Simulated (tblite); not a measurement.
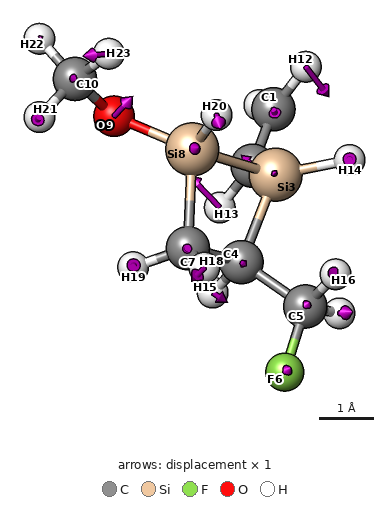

A relaxation of C₆H₁₃FOSi₂. The starting structure is drawn; purple arrows show the displacements, at their true length. The two geometries are superimposed by the best rigid fit.

Style: ball-and-stick. Shown from a free direction.

Computed with tblite 0.8.0, GFN2-xTB geometry optimisation, gas phase. 

Q: What did the optimiser do to the structure, and how much energy did it gain?

A: The energy falls by 95.2 kJ/mol in 154 geometry steps. The atom that moves furthest after the best rigid fit is an H atom (0.89 Å). By element the largest moves are H 0.89 Å, O 0.66 Å, C 0.31 Å, Si 0.30 Å, F 0.25 Å. Some distances before and after: Si–Si 2.198 → 2.313 Å, C–Si 1.859 → 1.943 Å, O–Si 1.694 → 1.625 Å, C–Si 1.868 → 1.928 Å. Bond angles that change, for instance: Si–O–C 113.8° → 130.2°, Si–Si–H 116.0° → 127.5°, C–C–Si 92.3° → 100.6°. Groups turn about C–Si by about 30°, O–Si by about 30°, C–O by about 20°. Cost: 3.2 s on 1 thread of Arm Neoverse N1, with other jobs on the host.
